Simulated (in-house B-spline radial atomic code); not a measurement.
The At⁷⁺ ion in the configuration [Xe] 4f14 5d10. Level of theory: Dirac-Hartree-Fock, average of configuration, Fermi nucleus, basis-set limit. Computed with an in-house B-spline radial code. One electron is taken from each of the shells shown in turn, and the ion is relaxed; bars are coloured by l. Wanted, and plotted below: the relaxation energy, Koopmans' value −ε less the difference of self-consistent energies.

Among the shells shown the largest bar is that of 1s. 1s: −ε = 96.47 keV, relaxed 96.38 keV, relaxation 94.8 eV; 2s: −ε = 17.72 keV, relaxed 17.66 keV, relaxation 55.7 eV; 2p1/2: −ε = 17.01 keV, relaxed 16.95 keV, relaxation 60.9 eV; 2p3/2: −ε = 14.41 keV, relaxed 14.35 keV, relaxation 56.2 eV; 3s: −ε = 4463 eV, relaxed 4433 eV, relaxation 30.0 eV; 3p1/2: −ε = 4145 eV, relaxed 4113 eV, relaxation 31.4 eV; 3p3/2: −ε = 3551 eV, relaxed 3522 eV, relaxation 28.8 eV; 3d3/2: −ε = 3039 eV, relaxed 3007 eV, relaxation 32.2 eV.

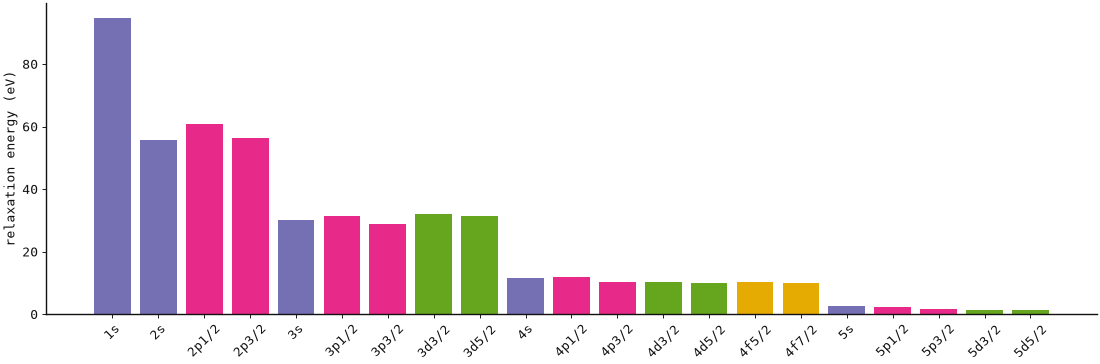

Timing: 22 timed runs behind this took 1.9 to 2.9 s of wall time each (median 2 s), on one thread (processor not recorded).
